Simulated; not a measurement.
# Be(0001) + 1 ML S (top) / vacuum / Be(0001) under bias, part 2 of 2

How does Be(0001) + 1 ML S (top) / vacuum / Be(0001) conduct as the bias rises, and where does the voltage fall?

unnamed code; plane-wave DFT, PBE, PAW files; relaxation of a short slab with its outermost layers held (the session's first sound run).

So far. Step 2 (Relaxing the junction's middle): The largest force component on a free atom ends at 0.013 eV/Å, under the tolerance of 0.03, after 5 steps.

## Step 3: Current against voltage

This step: plane-wave DFT, PBE, PAW files; density and current solved under bias between two reservoirs (Landauer), middle relaxed in a short slab, bulk layers laid on.

System of this step: Be(0001) + 1 ML S (top) / vacuum / Be(0001). The cell holds 28 atoms: 27 Be and 1 S. Its edges and angles: a = 2.287 Å, b = 2.287 Å, c = 65.420 Å, α = 90.0°, β = 90.0°, γ = 120.0°. It derives from Be. Regions: left lead, 15 atoms (14 Be and 1 S); right lead, 13 atoms (13 Be). Vacuum lies along c.

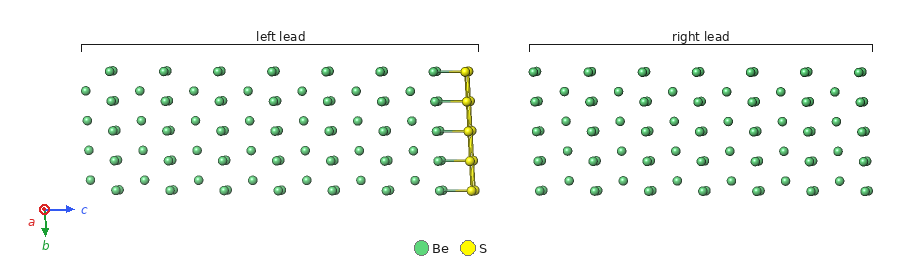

The cell of this step (beryllium green, sulfur yellow). 1×4×1 cells are drawn. Some periodic images of atoms are drawn too.

input.yaml reads:

```yaml
crystal:
  lattice:
    - [2.2866, 0.0, 0.0]
    - [-1.1433, 1.9802536883, 0.0]
    - [0.0, 0.0, 65.4200591047]
  atoms:
    - { symbol: Be, position: [0.3333333333, 0.6666666667, 0.1070008205] }
    - { symbol: Be, position: [0.0, 0.0, 0.1343876805] }
    - { symbol: Be, position: [0.3333333333, 0.6666666667, 0.1617745405] }
    - { symbol: Be, position: [0.0, 0.0, 0.1891614005] }
    - { symbol: Be, position: [0.3333333333, 0.6666666667, 0.2165482605] }
    - { symbol: Be, position: [0.0, 0.0, 0.2439351205] }
    - { symbol: Be, position: [0.3333333333, 0.6666666667, 0.2713219805] }
    - { symbol: Be, position: [0.0, 0.0, 0.2987088405] }
    - { symbol: Be, position: [0.3333333333, 0.6666666667, 0.3260957005] }
    - { symbol: Be, position: [0.0, 0.0, 0.3534825605] }
    - { symbol: Be, position: [0.3333333333, 0.6666666667, 0.3808694205] }
    - { symbol: Be, position: [0.0, 0.0, 0.4082562805] }
    - { symbol: Be, position: [0.3333333333, 0.6666666667, 0.4356357453] }
    - { symbol: Be, position: [0.0, 0.0, 0.4621758545] }
    - { symbol: S, position: [0.0, 0.0, 0.4944919476] }
    - { symbol: Be, position: [0.0, 0.0, 0.5634723431] }
    - { symbol: Be, position: [0.3333333333, 0.6666666667, 0.5917437195] }
    - { symbol: Be, position: [0.0, 0.0, 0.6191305795] }
    - { symbol: Be, position: [0.3333333333, 0.6666666667, 0.6465174395] }
    - { symbol: Be, position: [0.0, 0.0, 0.6739042995] }
    - { symbol: Be, position: [0.3333333333, 0.6666666667, 0.7012911595] }
    - { symbol: Be, position: [0.0, 0.0, 0.7286780195] }
    - { symbol: Be, position: [0.3333333333, 0.6666666667, 0.7560648795] }
    - { symbol: Be, position: [0.0, 0.0, 0.7834517395] }
    - { symbol: Be, position: [0.3333333333, 0.6666666667, 0.8108385995] }
    - { symbol: Be, position: [0.0, 0.0, 0.8382254595] }
    - { symbol: Be, position: [0.3333333333, 0.6666666667, 0.8656123195] }
    - { symbol: Be, position: [0.0, 0.0, 0.8929991795] }
kpoints:
  mp_grid: { grid: [10, 10, 1] }
hamiltonian:
  xc: pbe
scf:
  occupations: { method: fermi_dirac, width: 0.1 }
  max_iter: 80
output:
  current_voltage:
    leads: [[4, 6], [22, 24]]
    bias: [0.5, -0.5, 1.0, -1.0]
    kmesh: [22, 22]
    de: 0.036
    electrode_ends: [14, 15]
  write_potential: true
  write_density: true
  volumetric_format: npy
  elf: true
```

Command:

```bash
$ dft run input.yaml --threads 8 --pin off --max-ram 14336MiB --backend cpu --events-out ev --progress --plain --runs-dir out
```

Numbers of over 12 decimals in the logs are rounded to 6 here.

Output:

```text
[...]
Crystal: 28 atoms, lattice volume = 296.225 Å³
Basis set: ecut = 420 eV, 5775 PW (Γ)
Bands: 58, of which v1, the nominal top of the filled ones, is band 30 counted from 1 (29 counted from 0)
Symmetry: 6 space group operations
[...]
k-points: 14 of 100 (time reversal used)
[...]
SCF iter   1: F=—  HF=-3403.433602 eV  |F-HF|=—  |Δ(HF+E_count)|=         —  Δρ=7.23e-3  dr2=1.87e1  ethr=1.77e-3  ⟨swp⟩=9.7  Hψ=5787  notcnv=0  defer=129
[...]
SCF iter  10: F=-3403.173053 eV  HF=-3403.173053 eV  |F-HF|=9.42e-9  |Δ(HF+E_count)|=   4.13e-8  Δρ=8.60e-7  dr2=1.10e-8  ethr=1.67e-10  ⟨swp⟩=18.7  Hψ=5116  notcnv=0
SCF 1 converged in 10 iterations: F = -3403.173053 eV  dr2 = 1.10e-8
[...]
bias +0 V, iteration  1: dr2 3.64e-2 eV, mean Fermi level 5.1193 eV
bias +0 V, iteration  2: dr2 1.74e-3 eV, mean Fermi level 5.1239 eV
bias +0 V, iteration  3: dr2 5.43e-5 eV, mean Fermi level 5.1235 eV
bias +0 V, iteration  4: dr2 1.08e-6 eV, mean Fermi level 5.1235 eV
bias +0 V, iteration  5: dr2 6.53e-8 eV, mean Fermi level 5.1236 eV
bias +0.5 V, iteration  1: dr2 5.62e1 eV, mean Fermi level 5.0912 eV
bias +0.5 V, iteration  2: dr2 5.46e0 eV, mean Fermi level 5.1072 eV
bias +0.5 V, iteration  3: dr2 3.34e-2 eV, mean Fermi level 5.1059 eV
bias +0.5 V, iteration  4: dr2 9.70e-4 eV, mean Fermi level 5.1083 eV
bias +0.5 V, iteration  5: dr2 1.06e-4 eV, mean Fermi level 5.1087 eV
bias +0.5 V, iteration  6: dr2 1.42e-5 eV, mean Fermi level 5.1085 eV
bias +0.5 V, iteration  7: dr2 2.12e-6 eV, mean Fermi level 5.1085 eV
bias +0.5 V, iteration  8: dr2 1.54e-7 eV, mean Fermi level 5.1084 eV
bias +0.5 V, iteration  9: dr2 2.79e-8 eV, mean Fermi level 5.1084 eV
bias -0.5 V, iteration  1: dr2 2.14e-3 eV, mean Fermi level 5.1379 eV
bias -0.5 V, iteration  2: dr2 4.42e-4 eV, mean Fermi level 5.1374 eV
bias -0.5 V, iteration  3: dr2 9.44e-6 eV, mean Fermi level 5.1376 eV
bias -0.5 V, iteration  4: dr2 5.16e-6 eV, mean Fermi level 5.1376 eV
bias -0.5 V, iteration  5: dr2 1.49e-7 eV, mean Fermi level 5.1376 eV
bias -0.5 V, iteration  6: dr2 1.80e-8 eV, mean Fermi level 5.1376 eV
bias +1 V, iteration  1: dr2 6.89e-3 eV, mean Fermi level 5.0923 eV
bias +1 V, iteration  2: dr2 8.88e-3 eV, mean Fermi level 5.0920 eV
bias +1 V, iteration  3: dr2 1.41e-3 eV, mean Fermi level 5.0921 eV
bias +1 V, iteration  4: dr2 1.15e-4 eV, mean Fermi level 5.0919 eV
bias +1 V, iteration  5: dr2 8.09e-5 eV, mean Fermi level 5.0917 eV
bias +1 V, iteration  6: dr2 1.03e-5 eV, mean Fermi level 5.0918 eV
bias +1 V, iteration  7: dr2 1.38e-6 eV, mean Fermi level 5.0918 eV
bias +1 V, iteration  8: dr2 5.78e-7 eV, mean Fermi level 5.0918 eV
bias +1 V, iteration  9: dr2 2.45e-7 eV, mean Fermi level 5.0918 eV
bias +1 V, iteration 10: dr2 6.33e-8 eV, mean Fermi level 5.0918 eV
bias -1 V, iteration  1: dr2 1.71e-1 eV, mean Fermi level 5.1557 eV
bias -1 V, iteration  2: dr2 1.65e-2 eV, mean Fermi level 5.1545 eV
bias -1 V, iteration  3: dr2 3.67e-3 eV, mean Fermi level 5.1545 eV
bias -1 V, iteration  4: dr2 2.42e-3 eV, mean Fermi level 5.1544 eV
bias -1 V, iteration  5: dr2 8.44e-5 eV, mean Fermi level 5.1541 eV
bias -1 V, iteration  6: dr2 8.47e-6 eV, mean Fermi level 5.1541 eV
bias -1 V, iteration  7: dr2 5.09e-6 eV, mean Fermi level 5.1542 eV
bias -1 V, iteration  8: dr2 2.76e-7 eV, mean Fermi level 5.1542 eV
bias -1 V, iteration  9: dr2 3.02e-8 eV, mean Fermi level 5.1542 eV
transmission: 190 of 1872 steps passed
transmission: 386 of 1872 steps passed
[...]
transmission: 1872 of 1872 steps passed
WARN: The output density's exchange-correlation potential varies sharply where the density is thin. Do not read a vacuum level from v_tot or v_xc, or from such a field of the output density. On a cell that repeats whose density bears no net charge and no dipole along the vacuum's axis use v_es (v_loc + v_h of the components); under efield.dipole_correction with no amplitude use v_es + v_field, which holds any externa [...]
SCF converged after 10 iterations
Free energy (F): -3403.173053 eV
[...]
Internal energy: -3402.985728 eV  (E = F + TS)
E sigma→0 (E₀):  -3403.079391 eV
Entropy (-TS):   -0.187325 eV (-6.690 meV/atom)
Fermi energy:    5.119750 eV
[...]
--- Band table (eV; the first three rows and the last of 14) ---
  k-point 0: bands = [... 26 lower, 0.6343, 2.3675, 2.5398, 2.5445, 4.6278, 6.7577, 6.8036, 7.6901, ... 24 higher]
  k-point 1: bands = [... 26 lower, 0.9861, 2.6968, 2.8665, 2.8707, 4.8730, 6.8637, 6.9110, 7.8200, ... 24 higher]
  k-point 2: bands = [... 26 lower, 2.0246, 3.6600, 3.8253, 3.8263, 5.3666, 6.0383, 7.1234, 7.1777, ... 24 higher]
  k-point 13: bands = [... 26 lower, 4.8383, 4.8615, 4.8887, 4.9145, 4.9753, 4.9793, 5.1001, 5.1681, ... 24 higher]
--- Current–voltage curve ---
  leads      : [4, 6] from 7.00 to 28.50 and [22, 24] from 38.71 to 58.42 Å, reservoirs outside 20.68 and 45.88
  electrodes : end at 32.35 and 36.86 Å
  density    : 81 bands, filled at a thermal energy of 1.000e-1 eV; current at 300 K
  bias (V)   current (A)   every other point   every other energy   edges, levels   drop (V)   electrons moved   misfit (meV)   iterations
        +0      0.0000e0            0.0000e0             0.0000e0        0.0000e0     +0.000            0.00e0           84.3   5
      +0.5     1.5507e-8           1.6872e-8            1.5498e-8      2.9476e-12     +0.493           5.61e-3           82.8   9
      -0.5    -1.4596e-8          -1.5229e-8           -1.4640e-8      4.6614e-11     -0.494          -5.33e-3           82.3   6
        +1     3.4452e-8           3.4739e-8            3.4462e-8      1.8219e-12     +0.987           1.12e-2           81.6   10
        -1    -2.9299e-8          -2.6726e-8           -2.9435e-8      2.8442e-13     -0.974          -9.15e-3           71.9   9
  At 0 V the conductance is 5.2575e-8 S, 1.1611e12 S/m².
```

It took 82 s on 8 threads of Arm Neoverse V1, shared host; peak memory 1.4 GiB.

Reading the cycles: dr2 is the Hartree energy of the density residual (eV), the measure of convergence; HF is the Harris–Foulkes estimate of the energy, which meets the free energy F at convergence.

Numbers from this step:

```yaml
free_energy: -3403.1731 eV
energy_at_zero_smearing: -3403.0794 eV
fermi_energy: 5.120 eV
conductance_at_0_v: 1.16e12 S/m²
conductance_at_0_v_per_cell: 6.79e-4 G₀
current_at_0p5_v: 1.55e-8 A
voltage_drop_at_0p5_v: 0.4935 V
current_at_minus_0p5_v: -1.46e-8 A
voltage_drop_at_minus_0p5_v: -0.4936 V
current_at_1_v: 3.45e-8 A
voltage_drop_at_1_v: 0.9867 V
current_at_minus_1_v: -2.93e-8 A
voltage_drop_at_minus_1_v: -0.9739 V
cell_area: 4.528 Å²
i_v_at_the_lowest_positive_bias_per_cell: 4.00e-4 G₀
```

Cell area 4.528 Å². Table of current through one cell, I by bias:

```tsv
bias (V)	current through one cell, I (nA)
-1.000	-29.3
-0.500	-14.6
0.000	0
0.500	15.5
1.000	34.5
```

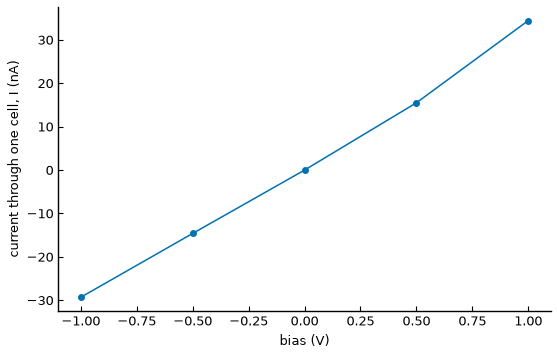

Current through one cell, I, plotted against bias.

Curves for up to five of the biases; the window between the two Fermi levels is ±V/2. The transmission per spin, zone mean by energy, zero at the mean Fermi level; read off at these points:

```tsv
energy (eV)	0 V	0.5 V	-0.5 V	1 V	-1 V
-0.792	-	-	-	6.6e-4	5.0e-4
-0.648	-	-	-	6.8e-4	6.2e-4
-0.504	-	6.9e-4	6.0e-4	5.3e-4	4.0e-4
-0.360	-	6.6e-4	5.7e-4	5.4e-4	5.8e-4
-0.216	9.6e-4	5.5e-4	4.8e-4	3.0e-4	2.4e-4
-0.180	0.00124	5.5e-4	5.0e-4	0.00436	2.4e-4
-0.072	0.00124	3.3e-4	2.7e-4	3.2e-4	2.4e-4
0.000	6.1e-4	3.4e-4	2.8e-4	3.1e-4	7.5e-4
0.072	7.6e-4	3.3e-4	2.8e-4	4.7e-4	5.2e-4
0.108	0.00101	3.3e-4	2.7e-4	6.1e-4	6.2e-4
0.216	3.2e-4	3.1e-4	2.6e-4	4.2e-4	5.5e-4
0.360	-	6.0e-4	2.0e-4	3.3e-4	2.4e-4
0.504	-	5.0e-5	4.2e-5	4.0e-4	3.7e-4
0.648	-	-	-	2.0e-4	2.1e-4
0.792	-	-	-	1.3e-4	1.4e-4
```

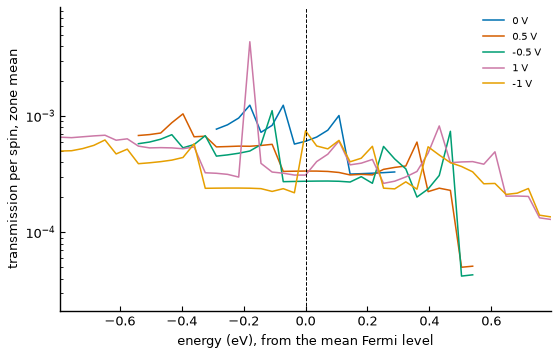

Transmission per spin, zone mean, plotted against energy.

Open channels of the leads at 0 V, zone mean against energy, zero at the Fermi level:

```tsv
energy (eV)	channels left	channels right
-0.288	0.223	0.223
-0.252	0.223	0.223
-0.216	0.223	0.223
-0.180	0.223	0.223
-0.144	0.198	0.198
-0.108	0.198	0.198
-0.072	0.198	0.198
-0.036	0.186	0.186
0.000	0.186	0.186
0.036	0.186	0.186
0.072	0.186	0.161
0.108	0.161	0.161
0.144	0.136	0.161
0.180	0.136	0.136
0.216	0.136	0.136
0.252	0.136	0.136
0.288	0.136	0.136
```

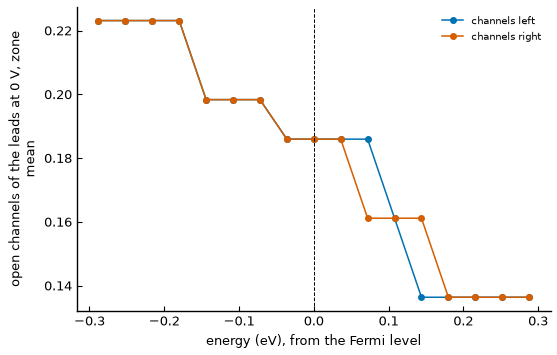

Open channels of the leads at 0 V, zone mean against energy.

Table of Hartree potential energy less that at 0 V, planar mean by z:

```tsv
z (Å)	0.5 V (eV)	-0.5 V (eV)	1 V (eV)	-1 V (eV)
0	-0.0158	0.0112	-0.0282	0.0266
10	0.235	-0.236	0.469	-0.469
20	0.234	-0.228	0.466	-0.447
30	0.239	-0.237	0.478	-0.454
40	-0.264	0.260	-0.528	0.499
50	-0.260	0.263	-0.522	0.525
60	-0.247	0.246	-0.494	0.494
```

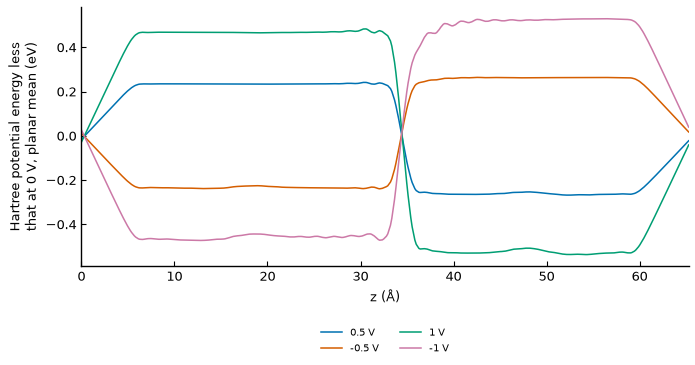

Hartree potential energy less that at 0 V, planar mean against z.

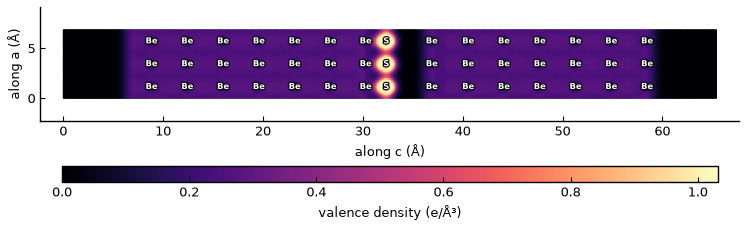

Valence density in the ca plane at fractional y = 1.000, with atoms of Be and S within 0.2 Å of it. It is the smooth field of the valence electrons, not physical close to the nuclei. The map starts off the cell's origin, so that atoms lie inside it.

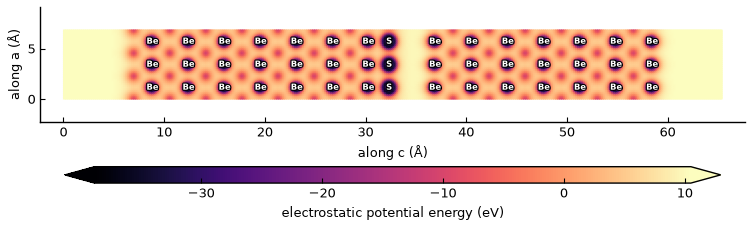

Electrostatic potential energy in the ca plane at fractional y = 1.000, with atoms of Be and S within 0.2 Å of it. With pseudopotentials it is smooth inside the atoms' cores, unlike the true potential. The map starts off the cell's origin, so that atoms lie inside it.

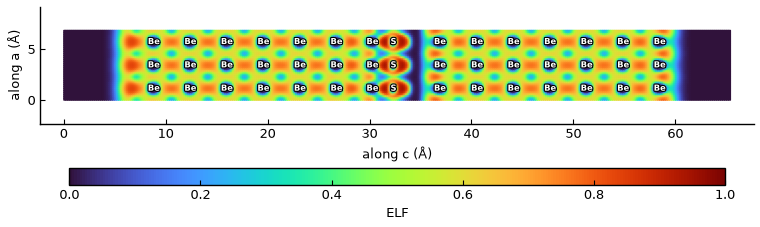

ELF in the ca plane at fractional y = 1.000, with atoms of Be and S within 0.2 Å of it. It is the smooth field of the valence electrons, not physical close to the nuclei. The map starts off the cell's origin, so that atoms lie inside it.

The biased cycles converged, and the potential of a lead differs from one period to the next by at most 84 meV, more than the few hundredths of an eV wanted.

By hand: at 1 V the transmission averages 5.5e-4 per spin between −V/2 and V/2, so I ≈ G0 T V = 7.748×10⁻⁵ S × 5.5e-4 × 1 V = 4.3e-8 A, against 3.4e-8 A from the program's sum. The plain mean is rough: it gives the window sharp edges and knows nothing of levels between the steps.

## Step 4: Slope of the curve

This step: plane-wave DFT, PBE, PAW files; density and current solved under bias between two reservoirs (Landauer), differences of the sweep.

dI/dV by differences against bias:

```tsv
bias (V)	dI/dV by differences (G0 a cell)
-0.750	3.8e-4
-0.250	3.8e-4
0.250	4.0e-4
0.750	4.9e-4
```

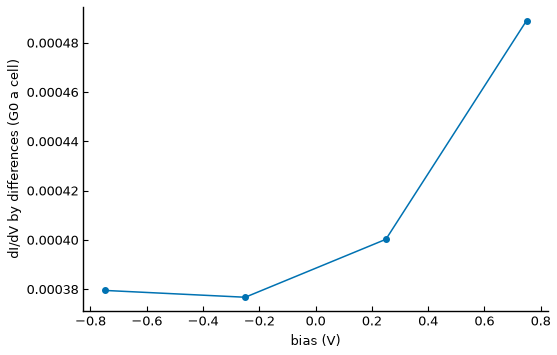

dI/dV by differences against bias.

Rectification, by row:

```tsv
|V| (V)	I(+V) / |I(-V)|
0.5	1.062
1	1.176
```

## Step 5: Results

| Property | Result |
| --- | --- |
| conductance at 0 V | 1.2e12 S/m² |
| current density at -1 V | -6.47e11 A/m² |
| current density at -0.5 V | -3.22e11 A/m² |
| current density at 0.5 V | 3.42e11 A/m² |
| current density at 1 V | 7.61e11 A/m² |
| voltage drop at 1 V | 0.987 V |

The junction passes 7.6e11 A/m² at 1 V and has a conductance of 1.2e12 S/m² at 0 V. With 6.8e-4 G0 per surface cell the junction is in the tunnelling regime. 98.7 % of the bias falls between the cuts in the two leads at 1 V, the rest at the reservoirs. From 0.5 to 1 V in size, I/V changes by a factor of 1.1 on the positive branch (near linear) and 1.0 on the negative one (near linear). The conductance at 0 V is 1.7 times I/V at 0.5 V: the 0 V transmission averaged over ±0.25 eV is 7.4e-4; the step from there to 4.0e-4 is the change of the transmission under bias. At ±1 V the current is 1.2 times larger when the lower lead has the higher Fermi level, and the half mesh gives the same sense (1.3). The leads' potential fails to repeat by up to 84 meV, more than the few hundredths of an eV wanted. On every other k-point the current differs by up to 8.8 % (at 0.5 V), a sign, though no proof, that the mesh serves. After relaxation the S layer stands 2.1 Å over the lower face and 4.5 Å under the upper one. A full monolayer in a 1×1 cell is an idealisation; many of these adsorbates order at lower coverage.

[Logs are printed without paths, hosts, clocks, repeated set-up lines and the standing remarks that a program may print on its own settings, such as how far it seeks lower states.]

[Hosts, paths, dates, database ids (printed as entryN), source tags and the programs' standing remarks are cut or masked in the printed files.]
